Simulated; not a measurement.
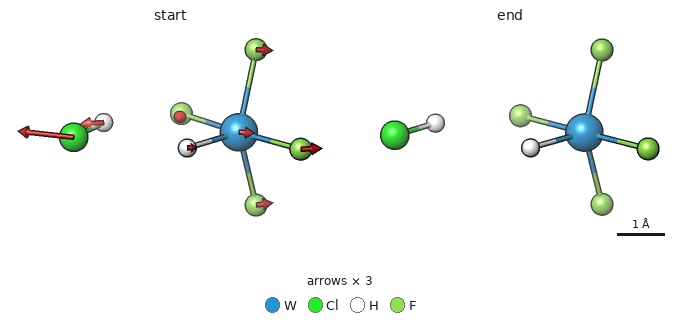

The structure of WH$_{2}$ClF$_{4}$ (multiplicity 2) before (left) and after (right) a relaxation, at one scale. The red arrows give the displacements, magnified 3 times.

The picture is a ball-and-stick view, seen at a tilt.

The run was meant to prepare an end point of a later path (reaction) calculation, from a guessed geometry; whether the relaxed structure still is that end point isn't judged here.

Method: UKS B3LYP-D4/def2-SVP.

Input file:
```yaml
crystal:
  periodic: [false, false, false]
  atoms:
    - { symbol: W, position_ang: [-0.16903, 2.0e-05, -0.198494] }
    - { symbol: Cl, position_ang: [0.892565, -0.000167, 3.245966] }
    - { symbol: H, position_ang: [1.259635, 0.000111, 0.666228] }
    - { symbol: F, position_ang: [-0.621776, 1.753362, -0.490179] }
    - { symbol: F, position_ang: [-1.380324, 7.2e-05, 1.305093] }
    - { symbol: F, position_ang: [-0.621698, -1.753369, -0.490009] }
    - { symbol: F, position_ang: [0.889073, -3.1e-05, -1.767465] }
    - { symbol: H, position_ang: [-0.378445, 2.0e-06, 2.82886] }
magnetization:
  spin_polarized: true
  initial_magnetization: 1
basis:
  gaussian: { orbitals: def2-SVP }
hamiltonian:
  xc: b3lyp
  dispersion: d4
relax:
  f_tol: 0.03
  max_steps: 50
```

Command:
```bash
dft run input.yaml --threads 4 --pin off --max-ram 5120MiB --backend cpu --events-out ev --progress --plain --runs-dir out
```

Q: What changed between the two?

A: After 6 geometry steps the energy has fallen by 0.113 eV. Largest force component: 0.94 eV/Å at the start, 0.025 eV/Å at the end. The atom that moves furthest after the best rigid fit is Cl2 (0.44 Å). Largest moves by element: Cl 0.44 Å, H 0.19 Å, F 0.17 Å, W 0.12 Å. Near-neighbour distances that change, for instance: Cl2–H8 1.338 → 1.298 Å, W1–F5 1.931 → 1.920 Å, W1–H3 1.670 → 1.679 Å. Among the angles between lasting bonds that change: H3–W1–F5 97.7° → 89.8°, F5–W1–F7 175.1° → 179.3°, H3–W1–F7 87.2° → 91.0°. The run took 32 s on 4 threads of Arm Neoverse V2, with other jobs on the host, peak memory 0.42 GiB.
